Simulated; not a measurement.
**FGeH$_{3}$O···HCl: density, localisation and related maps**

The calculation's input:

```
crystal:
  periodic: [false, false, false]
  atoms:
    - { symbol: Ge, position_ang: [0.241779, -0.339611, -0.302472] }
    - { symbol: Cl, position_ang: [-0.552401, -0.040607, 3.021881] }
    - { symbol: H, position_ang: [1.054797, -0.318468, -1.627604] }
    - { symbol: H, position_ang: [-0.068769, 1.025359, 0.325158] }
    - { symbol: O, position_ang: [-1.310659, -1.203015, -0.484] }
    - { symbol: H, position_ang: [-1.167038, -2.107981, -0.820534] }
    - { symbol: F, position_ang: [1.243752, -1.282442, 0.743766] }
    - { symbol: H, position_ang: [0.455939, -0.843834, 2.656803] }
basis:
  gaussian: { orbitals: def2-SVP }
hamiltonian:
  xc: pbe
relax:
  f_tol: 0.03
  max_steps: 50
output:
  orbitals: {}
```

Command:

```sh
dft run input.yaml --threads 2 --pin off --max-ram 3072MiB --backend cpu --events-out ev --progress --plain --runs-dir out
```

The fields are those of the run's last geometry, not of the input's.

All numbers below come from RKS PBE/def2-SVP.

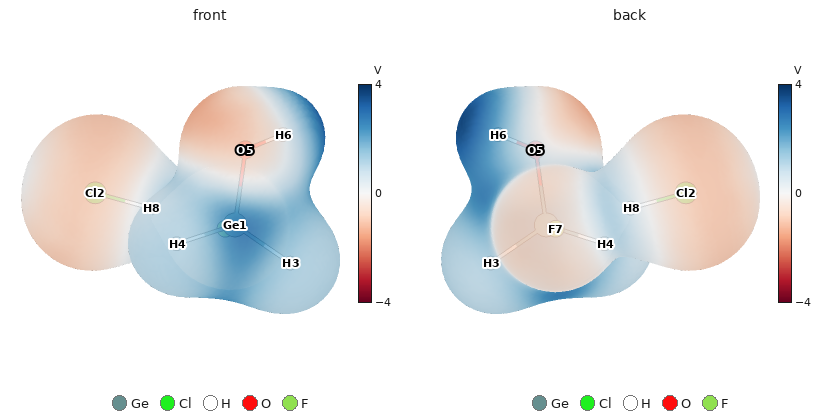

Figure 1. The electrostatic potential painted on the density surface at 0.004 e/bohr³, seen from the front and from behind; red is negative and blue positive.

> Describe the electrostatic potential map.

The most negative region (about −1.4 V) lies over O5, the most positive (about +3.5 V) over H6. O5 is a likely acceptor of a hydrogen bond.

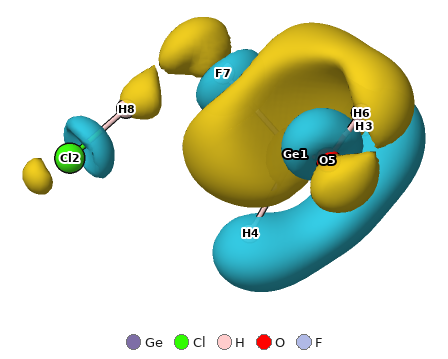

Figure 2. The LUMO at ±0.1 Å⁻³ᐟ² (yellow and cyan are the two phases), seen from one side.

> Where does this orbital lie, and at what energy?

Its weight (Hirshfeld) is mainly on Ge1 (about 40 %), F7 (about 15 %), O5 (about 15 %), H3 (about 10 %), H6 (about 5 %) and H4 (about 5 %). Its energy is −0.83 eV.

The PBE/def2-SVP relaxation behind this (8 atoms in its input) took 16 s on 2 threads of Intel Xeon Platinum 8488C (Sapphire Rapids), with a peak memory of 0.17 GiB. The host was shared, and the program was a development build.
